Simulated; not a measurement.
# P: a trial structure relaxed

Where does P go from the start given, black phosphorus type (Cmce, No. 64)?

Method: DFT PBEsol, scalar-relativistic, plane waves, PAW.

### 1 Starting point

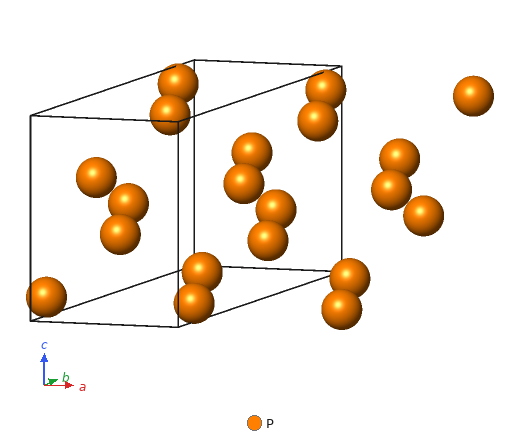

Start, viewed slightly off an axis; phosphorus orange. 2×1×1 cells are drawn. The cell drawn here is the conventional one.

As a file:

```
CELL_PARAMETERS angstrom
1.89961 -6.02596 0.00000
1.89961 6.02596 0.00000
0.00000 0.00000 5.02737
ATOMIC_POSITIONS crystal
P 0.09800 0.90200 0.91000
P 0.59800 0.40200 0.59000
P 0.90200 0.09800 0.09000
P 0.40200 0.59800 0.41000
```

This is candidate A: black phosphorus type (Cmce, No. 64).

### 2 Probe: one point at the start (candidate A)

input.yaml reads:

```yaml
crystal:
  lattice:
    - [1.8996122595, -6.0259603398, 0.0]
    - [1.8996122595, 6.0259603398, 0.0]
    - [0.0, 0.0, 5.0273726264]
  atoms:
    - { symbol: P, position: [0.098, 0.902, 0.91] }
    - { symbol: P, position: [0.598, 0.402, 0.59] }
    - { symbol: P, position: [0.902, 0.098, 0.09] }
    - { symbol: P, position: [0.402, 0.598, 0.41] }
basis:
  ecutwfc: 420
kpoints:
  mp_grid: { grid: [6, 6, 4] }
hamiltonian:
  xc: pbesol
scf:
  occupations: { method: gaussian, width: 0.1 }
  lower_state_search: "off"
output:
  forces: true
  stress: true
  eigenvalues: true
```

What it wrote:

```text
[... 27 lines left out ...]
SCF 1 converged in 6 iterations: F = -2958.014207 eV  dr2 = 3.22e-8
SCF converged after 6 iterations
Free energy (F): -2958.014207 eV
Harris-Foulkes:  -2958.014207 eV  (|F-HF|=2.34e-8)
Internal energy: -2958.014207 eV  (E = F + TS)
E sigma→0 (E₀):  -2958.014207 eV
Fermi energy:    3.247273 eV
--- Per-component energies (eV) ---
  E_band       = -47.921230
  E_kinetic    = 258.256185
  E_local      = -403.405497  (includes V_loc(G=0)·N_el)
  E_nonlocal   = 134.052155
  E_hartree    = 110.807847
  E_xc         = -232.993126
  E_vxc        = -228.446979  (∫ρ·V_xc dr)
  E_paw        = -2215.663228  (= ΣΔE_a)
  E_vpaw       = -29.992226  (= ΣTr[D̂ρ^β])
  E_aug_tail   = 0.000013  (compensation charges beyond the density's cutoff)
  E_ewald      = -609.252940
  E_core_change = 0.184384  (= ΣΔE_core)
  E_smearing   = -0.000000  (= −TS)
  E_closure    = 0.000000  (closes the sum)
  Σ components = -2958.014207   (vs F -2958.014207, Δ=0.00e0)
--- Forces (eV/Å), atoms counted from 1 ---
  atom   1  P      0.00000000     1.40587954    -0.79660995
  atom   2  P      0.00000000     1.40587954     0.79660995
  atom   3  P      0.00000000    -1.40587954     0.79660995
  atom   4  P      0.00000000    -1.40587954    -0.79660995
  max |Σ_I F_I| component: 0.00e0 eV/Å
--- Stress (GPa, compression-positive) ---
      -17.124331       0.000000       0.000000
        0.000000     -10.725573       0.000000
        0.000000       0.000000     -11.318616
  P = ⅓ Tr σ = -13.0562 GPa (-130.562 kbar)
--- Band table (eV; the first three rows and the last of 39) ---
  k-point 0: bands = ["-9.7506", "-7.9061", "-5.5901", "-2.6894", "-1.4734", "0.0322", "0.1662", "1.0436", "1.5803", "2.4055", "4.0816", "4.0913", "4.3366", "5.3275"]
  k-point 1: bands = ["-9.5321", "-8.2414", "-5.3597", "-3.5113", "-0.8932", "0.1962", "0.7516", "0.9329", "1.3900", "2.1519", "3.7537", "4.0818", "5.1570", "5.2249"]
  k-point 2: bands = ["-8.9444", "-8.9444", "-4.6250", "-4.6250", "0.0978", "0.0978", "0.5878", "0.5878", "2.0059", "2.0059", "3.6248", "3.6248", "5.4619", "5.4619"]
  k-point 38: bands = ["-8.9083", "-8.9083", "-4.8598", "-4.8598", "0.5702", "0.5702", "0.9800", "0.9800", "1.7184", "1.7184", "3.9517", "3.9517", "5.2166", "5.2166"]
```

Wall time 3.6 s (1 thread of an Arm CPU, shared host); peak memory 0.37 GiB.

Read-out: pressure -13.1 GPa, largest force 1.62 eV/Å, gap on this mesh 0.72 eV. Stress or forces are large, so a loose relaxation on a coarse mesh comes first.

### 3 A loose first relaxation (candidate A)

Edit input.yaml of step 2 so:

```diff
@@ -23 +23,6 @@
   eigenvalues: true
+relax:
+  adjacent_minimum: "off"
+  f_tol: 0.04
+  max_steps: 70
+  cell: { stress_tol: 0.4 }
```

What it wrote:

```text
Warning: RAYON_NUM_THREADS=1 ignored (pool sized by the plan → 1); use --threads N
Engine: dft, aarch64-unknown-linux-gnu
Pseudopotentials: kind: paw
Pseudopotential: P, paw, valence charge 5, recommended cutoff 420 eV (normal), P.paw
Functional definition: PBEsol
  exchange = pbesol_x
  correlation = pbesol_c
Crystal: 4 atoms, lattice volume = 115.097 Å³
Basis set: ecut = 420 eV, 2287 PW (Γ), exchange–correlation on 90×90×72 points (8 copies of the dense FFT grid, shifted against one another)
Bands: 14, of which v1, the nominal top of the filled ones, is band 10 counted from 1 (9 counted from 0)
Symmetry: 8 space group operations
Space group: Cmce (ITA 64), of the structure as read, at distance tolerance 4.9e-5 Å
k-points: 39 of 144
Non-local potential: P, projectors of the file, l = 0: 2, l = 1: 2, l = 2: 2
PAW form: soft (Blöchl's): semilocal exchange-correlation on the pseudo side does not see the compensation charge
PAW frozen core: P, regenerated for the run's functional, and the local potential with it (the file was generated under x = pbe(κ = 0.804, μ = 0.2195149727645171), c = pbe(β = 0.06672455060314922))
PAW one-centre angular grid: P, 110 points (default); XC on 64 Gauss nodes
Initial density: superposition of atomic densities (neutral atoms: chi_scale 0, normalization atom), corrected by the library's trained network
Initial wavefunctions: pseudopotential atomic-orbital guess
Functional: x = pbesol(κ = 0.804, μ = 0.12345679012345678), c = pbesol(β = 0.046)
SCF iter   1: F=—  HF=-2958.017743 eV  |F-HF|=—  |Δ(HF+E_count)|=         —  Δρ=2.45e-3  dr2=1.39e-2  ethr=1.77e-3  ⟨swp⟩=6.8  Hψ=3725  notcnv=0
preconditioner: auto → none  [insulator: Δε(μ)=0.711 eV  Ē_g=7.304 eV  σ=0.100 eV  W_gap=1.00  n_scr=12 (ndim 8)  ℏωp=15.5 eV  f_vac=0.000  D(μ)=0.00/eV (n_scr^D=0)  ε∞_Penn≈5.5]
SCF iter   2: F=—  HF=-2958.014211 eV  |F-HF|=—  |Δ(HF+E_count)|=   3.53e-3  Δρ=9.88e-4  dr2=1.44e-3  ethr=6.96e-5  ⟨swp⟩=2.6  Hψ=1247  notcnv=0
SCF iter   3: F=—  HF=-2958.014233 eV  |F-HF|=—  |Δ(HF+E_count)|=   2.12e-5  Δρ=4.14e-4  dr2=3.35e-4  ethr=7.18e-6  ⟨swp⟩=2.2  Hψ=861  notcnv=0
SCF iter   4: F=—  HF=-2958.014218 eV  |F-HF|=—  |Δ(HF+E_count)|=   1.45e-5  Δρ=1.46e-4  dr2=2.55e-5  ethr=1.67e-6  ⟨swp⟩=2.1  Hψ=826  notcnv=0
SCF iter   5: F=—  HF=-2958.014205 eV  |F-HF|=—  |Δ(HF+E_count)|=   1.35e-5  Δρ=5.09e-5  dr2=1.59e-6  ethr=1.28e-7  ⟨swp⟩=2.6  Hψ=1042  notcnv=0
SCF iter   6: F=-2958.014207 eV  HF=-2958.014207 eV  |F-HF|=2.35e-8  |Δ(HF+E_count)|=   1.90e-6  Δρ=5.92e-6  dr2=3.17e-8  ethr=5.00e-10  ⟨swp⟩=5.4  Hψ=3377  notcnv=0
SCF 1 converged in 6 iterations: F = -2958.014207 eV  dr2 = 3.17e-8
relax step   1: F+E_penalty+E_count = -2958.01420667 eV  Δ(F+E_penalty+E_count) = +0.000e0 eV  max|allowed force component| = 1.406e0 eV/Å  Δτ_max = 0.0000 Å  P = -13.056 GPa  Ω = 115.097 Å³  (6 SCF iters, dr2 threshold 1.00e-7 eV, accepted)
Crystal: 4 atoms, lattice volume = 104.507 Å³
Basis set: ecut = 420 eV, 2025 PW (Γ), exchange–correlation on 90×90×72 points (8 copies of the dense FFT grid, shifted against one another)
Initial density: handed on by an earlier stage of this run
Initial wavefunctions: those handed on with the density
iter 1 solved again at ethr=2.40e-4 eV; its pass at ethr=3.10e-3 eV (dr2=4.81e-2 eV) is discarded
SCF iter   1: F=—  HF=-2959.253777 eV  |F-HF|=—  |Δ(HF+E_count)|=         —  Δρ=7.01e-3  dr2=4.81e-2  ethr=2.40e-4  ⟨swp⟩=1.5  Hψ=4703  notcnv=0
preconditioner: auto → none  [insulator: Δε(μ)=0.798 eV  Ē_g=7.984 eV  σ=0.100 eV  W_gap=1.00  n_scr=12 (ndim 8)  ℏωp=16.2 eV  f_vac=0.000  D(μ)=0.00/eV (n_scr^D=0)  ε∞_Penn≈5.1]
SCF iter   2: F=—  HF=-2959.240367 eV  |F-HF|=—  |Δ(HF+E_count)|=   1.34e-2  Δρ=2.89e-3  dr2=6.61e-3  ethr=2.40e-4  ⟨swp⟩=2.1  Hψ=933  notcnv=0
SCF iter   3: F=—  HF=-2959.239492 eV  |F-HF|=—  |Δ(HF+E_count)|=   8.74e-4  Δρ=6.91e-4  dr2=1.22e-3  ethr=3.31e-5  ⟨swp⟩=2.1  Hψ=827  notcnv=0
SCF iter   4: F=—  HF=-2959.239202 eV  |F-HF|=—  |Δ(HF+E_count)|=   2.91e-4  Δρ=2.85e-4  dr2=5.34e-5  ethr=6.08e-6  ⟨swp⟩=2.1  Hψ=826  notcnv=0
SCF iter   5: F=—  HF=-2959.239182 eV  |F-HF|=—  |Δ(HF+E_count)|=   1.95e-5  Δρ=4.67e-5  dr2=1.32e-6  ethr=2.67e-7  ⟨swp⟩=2.7  Hψ=1010  notcnv=0
SCF iter   6: F=-2959.239183 eV  HF=-2959.239183 eV  |F-HF|=1.53e-8  |Δ(HF+E_count)|=   4.05e-7  Δρ=6.52e-6  dr2=2.09e-8  ethr=2.00e-9  ⟨swp⟩=8.3  Hψ=3139  notcnv=0
SCF 2 converged in 6 iterations: F = -2959.239183 eV  dr2 = 2.09e-8
relax step   2: F+E_penalty+E_count = -2959.23918274 eV  Δ(F+E_penalty+E_count) = -1.225e0 eV  max|allowed force component| = 6.664e-1 eV/Å  Δτ_max = 0.0821 Å  P = -9.324 GPa  Ω = 104.507 Å³  energy of the carried Pulay correction = +1.100e-3 eV  (6 SCF iters, dr2 threshold 4.00e-7 eV, accepted)
Crystal: 4 atoms, lattice volume = 95.687 Å³
Basis set: ecut = 420 eV, 1845 PW (Γ), exchange–correlation on 90×90×72 points (8 copies of the dense FFT grid, shifted against one another)
iter 1 solved again at ethr=1.63e-4 eV; its pass at ethr=3.10e-3 eV (dr2=3.26e-2 eV) is discarded
SCF iter   1: F=—  HF=-2959.808981 eV  |F-HF|=—  |Δ(HF+E_count)|=         —  Δρ=5.48e-3  dr2=3.31e-2  ethr=1.63e-4  ⟨swp⟩=1.9  Hψ=4750  notcnv=0
preconditioner: auto → none  [insulator: Δε(μ)=0.709 eV  Ē_g=8.538 eV  σ=0.100 eV  W_gap=1.00  n_scr=12 (ndim 8)  ℏωp=17.0 eV  f_vac=0.000  D(μ)=0.00/eV (n_scr^D=0)  ε∞_Penn≈5.0]
SCF iter   2: F=—  HF=-2959.798656 eV  |F-HF|=—  |Δ(HF+E_count)|=   1.03e-2  Δρ=2.20e-3  dr2=3.98e-3  ethr=1.63e-4  ⟨swp⟩=2.7  Hψ=938  notcnv=0
SCF iter   3: F=—  HF=-2959.797959 eV  |F-HF|=—  |Δ(HF+E_count)|=   6.97e-4  Δρ=6.12e-4  dr2=7.43e-4  ethr=1.99e-5  ⟨swp⟩=2.6  Hψ=915  notcnv=0
SCF iter   4: F=—  HF=-2959.797788 eV  |F-HF|=—  |Δ(HF+E_count)|=   1.71e-4  Δρ=2.05e-4  dr2=4.43e-5  ethr=3.72e-6  ⟨swp⟩=2.1  Hψ=832  notcnv=0
SCF iter   5: F=—  HF=-2959.797760 eV  |F-HF|=—  |Δ(HF+E_count)|=   2.84e-5  Δρ=5.57e-5  dr2=1.44e-6  ethr=2.21e-7  ⟨swp⟩=2.7  Hψ=996  notcnv=0
SCF iter   6: F=-2959.797760 eV  HF=-2959.797760 eV  |F-HF|=4.07e-8  |Δ(HF+E_count)|=   7.57e-7  Δρ=9.75e-6  dr2=4.26e-8  ethr=2.00e-9  ⟨swp⟩=8.2  Hψ=3154  notcnv=0
SCF 3 converged in 6 iterations: F = -2959.797760 eV  dr2 = 4.26e-8
relax step   3: F+E_penalty+E_count = -2959.79776044 eV  Δ(F+E_penalty+E_count) = -5.586e-1 eV  max|allowed force component| = 1.098e-1 eV/Å  Δτ_max = 0.0404 Å  P = -4.454 GPa  Ω = 95.687 Å³  energy of the carried Pulay correction = +2.100e-3 eV  (6 SCF iters, dr2 threshold 4.00e-7 eV, accepted)
[... from here on, the SCF cycles and remarks between the steps are left out ...]
relax step   4: F+E_penalty+E_count = -2959.98187383 eV  Δ(F+E_penalty+E_count) = -1.841e-1 eV  max|allowed force component| = 2.179e-1 eV/Å  Δτ_max = 0.0336 Å  P = -0.457 GPa  Ω = 87.585 Å³  energy of the carried Pulay correction = +3.097e-3 eV  (6 SCF iters, dr2 threshold 4.00e-7 eV, accepted)
relax step   5: F+E_penalty+E_count = -2960.04023972 eV  Δ(F+E_penalty+E_count) = -5.837e-2 eV  max|allowed force component| = 1.443e-1 eV/Å  Δτ_max = 0.0503 Å  P = -0.286 GPa  Ω = 82.816 Å³  energy of the carried Pulay correction = +3.722e-3 eV  (5 SCF iters, dr2 threshold 4.00e-7 eV, accepted)
relax step   6: F+E_penalty+E_count = -2960.11213655 eV  Δ(F+E_penalty+E_count) = -7.190e-2 eV  max|allowed force component| = 9.352e-2 eV/Å  Δτ_max = 0.0833 Å  P = -0.145 GPa  Ω = 76.287 Å³  energy of the carried Pulay correction = +4.627e-3 eV  (6 SCF iters, dr2 threshold 4.00e-7 eV, accepted)
relax step   7: F+E_penalty+E_count = -2960.13787154 eV  Δ(F+E_penalty+E_count) = -2.573e-2 eV  max|allowed force component| = 1.262e-1 eV/Å  Δτ_max = 0.0879 Å  P = +1.234 GPa  Ω = 69.749 Å³  energy of the carried Pulay correction = +5.598e-3 eV  (6 SCF iters, dr2 threshold 4.00e-7 eV, accepted)
relax step   8: F+E_penalty+E_count = -2960.13831233 eV  Δ(F+E_penalty+E_count) = -4.408e-4 eV  max|allowed force component| = 1.547e-1 eV/Å  Δτ_max = 0.0355 Å  P = +0.197 GPa  Ω = 69.158 Å³  energy of the carried Pulay correction = +5.689e-3 eV  (5 SCF iters, dr2 threshold 4.00e-7 eV, accepted)
relax step   9: F+E_penalty+E_count = -2960.14691813 eV  Δ(F+E_penalty+E_count) = -8.606e-3 eV  max|allowed force component| = 2.345e-2 eV/Å  Δτ_max = 0.0335 Å  P = -0.363 GPa  Ω = 71.294 Å³  energy of the carried Pulay correction = +5.362e-3 eV  (6 SCF iters, dr2 threshold 4.00e-7 eV, accepted)
relax step  10: F+E_penalty+E_count = -2960.14831839 eV  Δ(F+E_penalty+E_count) = -1.400e-3 eV  max|allowed force component| = 8.379e-3 eV/Å  Δτ_max = 0.0089 Å  P = -0.042 GPa  Ω = 70.485 Å³  energy of the carried Pulay correction = +5.485e-3 eV  (6 SCF iters, dr2 threshold 4.00e-7 eV, accepted)
Basis set: ecut = 420 eV, 1381 PW (Γ), exchange–correlation on 72×72×60 points (8 copies of the dense FFT grid, shifted against one another)
Initial wavefunctions: pseudopotential atomic-orbital guess (no wavefunctions were taken with the density)
iter 1 solved again at ethr=4.60e-7 eV; its pass at ethr=3.10e-3 eV (dr2=9.20e-5 eV) is discarded
SCF iter   1: F=—  HF=-2960.145834 eV  |F-HF|=—  |Δ(HF+E_count)|=         —  Δρ=2.04e-4  dr2=2.43e-6  ethr=4.60e-7  ⟨swp⟩=3.8  Hψ=5713  notcnv=0
preconditioner: auto → none  [insulator: Δε(μ)=0.242 eV  Ē_g=8.995 eV  σ=0.100 eV  W_gap=0.53  n_scr=12 (ndim 8)  ℏωp=19.8 eV  f_vac=0.000  D(μ)=0.36/eV (n_scr^D=0)  ε∞_Penn≈5.8]
SCF iter   2: F=—  HF=-2960.145845 eV  |F-HF|=—  |Δ(HF+E_count)|=   1.14e-5  Δρ=1.03e-4  dr2=6.18e-7  ethr=1.22e-8  ⟨swp⟩=2.4  Hψ=823  notcnv=0
iter 3 did not close the SCF: its close was put off for the readings that it lacked (scf_convergence_deferred on its scf_iter line)
SCF iter   3: F=-2960.145849 eV  HF=-2960.145849 eV  |F-HF|=1.01e-9  |Δ(HF+E_count)|=   4.09e-6  Δρ=1.43e-6  dr2=1.88e-9  ethr=3.09e-9  ⟨swp⟩=2.4  Hψ=949  notcnv=0
iter 4 did not close the SCF: its close was put off for the readings that it lacked (scf_convergence_deferred on its scf_iter line)
SCF iter   4: F=-2960.145849 eV  HF=-2960.145849 eV  |F-HF|=9.13e-10  |Δ(HF+E_count)|=  2.18e-10  Δρ=7.08e-7  dr2=1.12e-9  ethr=9.38e-12  ⟨swp⟩=3.3  Hψ=1011  notcnv=0
iter 5 did not close the SCF: its close was put off for the readings that it lacked (scf_convergence_deferred on its scf_iter line)
SCF iter   5: F=-2960.145849 eV  HF=-2960.145849 eV  |F-HF|=1.36e-11  |Δ(HF+E_count)|=  2.71e-10  Δρ=2.76e-7  dr2=4.86e-11  ethr=5.60e-12  ⟨swp⟩=2.0  Hψ=805  notcnv=0
SCF iter   6: F=-2960.145849 eV  HF=-2960.145849 eV  |F-HF|=4.55e-13  |Δ(HF+E_count)|=  1.00e-11  Δρ=4.55e-8  dr2=1.67e-12  ethr=1.00e-12  ⟨swp⟩=4.3  Hψ=2526  notcnv=0
SCF 11 converged in 6 iterations: F = -2960.145849 eV  dr2 = 1.67e-12
relax step  11: F+E_penalty+E_count = -2960.14584935 eV  Δ(F+E_penalty+E_count) = +2.469e-3 eV  max|allowed force component| = 8.138e-3 eV/Å  Δτ_max = 0.0000 Å  P = -0.056 GPa  Ω = 70.485 Å³  stress off target by 1.41e-1 GPa  SCF on the basis re-selected at this cell (its energy is not comparable with the rows above)  (6 SCF iters)
basis re-selected at this cell: Δ(F+E_penalty+E_count) = +2.469e-3 eV, ΔP = -0.013 GPa vs the last step (what re-selecting the basis moved, of the pressure what is left beyond the Pulay correction that the steps carried, after the strain that the cell walked since its last selection, with what the two solves' SCF thresholds leave and, on support functions, any second-order correction that the steps lacked; it is no measure of the basis error at this ecutwfc). The dense FFT grid was sized anew with the basis: this SCF ran on 36×36×30 points, the steps before it on 45×45×36, so part of this shift can come from that change (see relax.cell in the input reference). This SCF's stress stands 1.41e-1 GPa from its target on what of the cell is left free (relax.cell.stress_tol is 4.00e-1 GPa) and its largest allowed force component is 8.14e-3 eV/Å (relax.f_tol is 4.00e-2 eV/Å): within both
SCF converged after 6 iterations
Free energy (F): -2960.145849 eV
Harris-Foulkes:  -2960.145849 eV  (|F-HF|=4.55e-13)
Internal energy: -2960.144063 eV  (E = F + TS)
E sigma→0 (E₀):  -2960.144956 eV
Entropy (-TS):   -0.001786 eV (-0.447 meV/atom)
Fermi energy:    8.422526 eV
--- Per-component energies (eV) ---
  E_band       = 34.279430
  E_kinetic    = 280.736977
  E_local      = -221.643781  (includes V_loc(G=0)·N_el)
  E_nonlocal   = 136.219533
  E_hartree    = 56.159513
  E_xc         = -243.989964
  E_vxc        = -242.812514  (∫ρ·V_xc dr)
  E_paw        = -2216.410158  (= ΣΔE_a)
  E_vpaw       = -30.539812  (= ΣTr[D̂ρ^β])
  E_aug_tail   = 0.000012  (compensation charges beyond the density's cutoff)
  E_ewald      = -751.400580
  E_core_change = 0.184384  (= ΣΔE_core)
  E_smearing   = -0.001786  (= −TS)
  E_closure    = 0.000000  (closes the sum)
  Σ components = -2960.145849   (vs F -2960.145849, Δ=0.00e0)
--- Forces (eV/Å), atoms counted from 1 ---
  atom   1  P     -0.00000000     0.00813826     0.00541084
  atom   2  P     -0.00000000     0.00813826    -0.00541084
  atom   3  P     -0.00000000    -0.00813826    -0.00541084
  atom   4  P     -0.00000000    -0.00813826     0.00541084
  max |Σ_I F_I| component: 2.08e-17 eV/Å
--- Stress (GPa, compression-positive) ---
        0.061357       0.000000       0.000000
        0.000000      -0.141392       0.000000
        0.000000       0.000000      -0.087012
  P = ⅓ Tr σ = -0.0557 GPa (-0.557 kbar)
--- Band table (eV; the first three rows and the last of 39) ---
  k-point 0: bands = ["-7.5168", "-4.0827", "-0.5880", "1.1470", "3.3495", "4.2980", "4.3285", "5.6614", "5.7564", "7.1641", "9.5794", "9.6072", "10.2532", "11.9037"]
  k-point 1: bands = ["-7.0914", "-4.5418", "-1.0789", "1.1485", "2.5778", "4.6181", "4.7206", "5.7613", "5.7793", "7.7810", "9.8051", "9.8574", "10.7826", "11.5205"]
  k-point 2: bands = ["-5.9154", "-5.9154", "-0.3291", "-0.3291", "3.3098", "3.3098", "5.3510", "5.3510", "7.6182", "7.6182", "9.8312", "9.8312", "10.5175", "10.5175"]
  k-point 38: bands = ["-5.7343", "-5.7343", "-1.4501", "-1.4501", "5.2620", "5.2620", "6.0716", "6.0716", "7.2463", "7.2463", "9.7088", "9.7088", "11.1084", "11.1084"]
--- Relaxed structure (10 steps of the walk, 10 accepted, 1 SCFs on fresh bases) ---
  F+E_penalty+E_count = -2960.14584935 eV   max|allowed force component| = 8.138e-3 eV/Å   (the final SCF, on the basis selected at the relaxed cell)
  cell:  # Å, volume = 70.4846 Å³
    - [1.674817027357606, -5.101741338756873, 0.0]
    - [1.674817027357606, 5.101741338756873, 0.0]
    - [0.0, 0.0, 4.124566738535778]
  atoms:
    - { symbol: P, position: [0.1063810802640015, 0.8936189197359985, 0.9298112023309794] }
    - { symbol: P, position: [0.6063810802640014, 0.3936189197359986, 0.570188797669021] }
    - { symbol: P, position: [0.8936189197359985, 0.1063810802640015, 0.07018879766902086] }
    - { symbol: P, position: [0.3936189197359986, 0.6063810802640014, 0.429811202330979] }
```

Wall time 44 s (1 thread of an Arm CPU, shared host); peak memory 0.39 GiB.

Relaxation path:

| step | energy from step 1 (eV/cell) | largest force component (eV/Å) | pressure (GPa) | volume (Å³) |
| --- | --- | --- | --- | --- |
| 1 | 0.0000 | 1.4059 | -13.06 | 115.10 |
| 2 | -1.2250 | 0.6664 | -9.32 | 104.51 |
| 3 | -1.7836 | 0.1098 | -4.45 | 95.69 |
| 4 | -1.9677 | 0.2179 | -0.46 | 87.58 |
| 5 | -2.0260 | 0.1443 | -0.29 | 82.82 |
| 6 | -2.0979 | 0.0935 | -0.15 | 76.29 |
| 7 | -2.1237 | 0.1262 | 1.23 | 69.75 |
| 8 | -2.1241 | 0.1547 | 0.20 | 69.16 |
| 9 | -2.1327 | 0.0234 | -0.36 | 71.29 |
| 10 | -2.1341 | 0.0084 | -0.04 | 70.48 |
| 11 | -2.1316 | 0.0081 | -0.06 | 70.48 |

Step 1 is the start. Step 11 repeats the geometry before it on a plane-wave basis chosen anew for that cell, so its energy need not be comparable with the rows above.

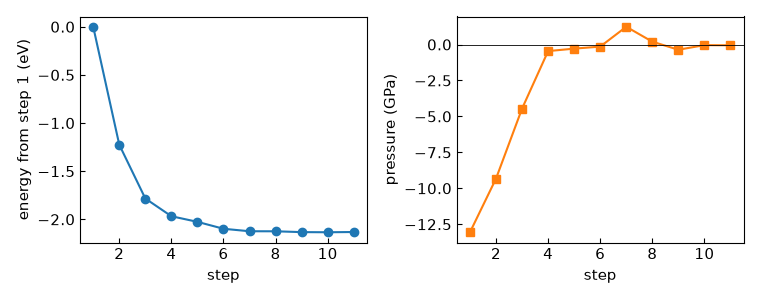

Energy and pressure along the relaxation.

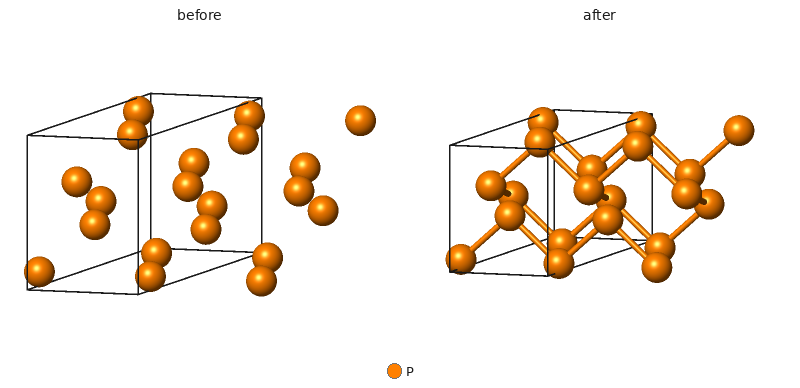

Before and after, at one scale.

Lengths and angles in the start's conventional setting:

|  | before | after | change |
| --- | --- | --- | --- |
| a (Å) | 3.799 | 3.350 | -11.8 % |
| b (Å) | 12.052 | 10.203 | -15.3 % |
| c (Å) | 5.027 | 4.125 | -18.0 % |
| volume (Å³/atom) | 28.77 | 17.62 | -38.8 % |
| shortest distance (Å) | 2.489 | 2.237 | -10.1 % |
| space group (0.01 Å) | Cmce | Cmce | same |

The run keeps the 8 symmetry operations of the start, so it could not have lowered the symmetry.

(Continued in part 2 of 2.)
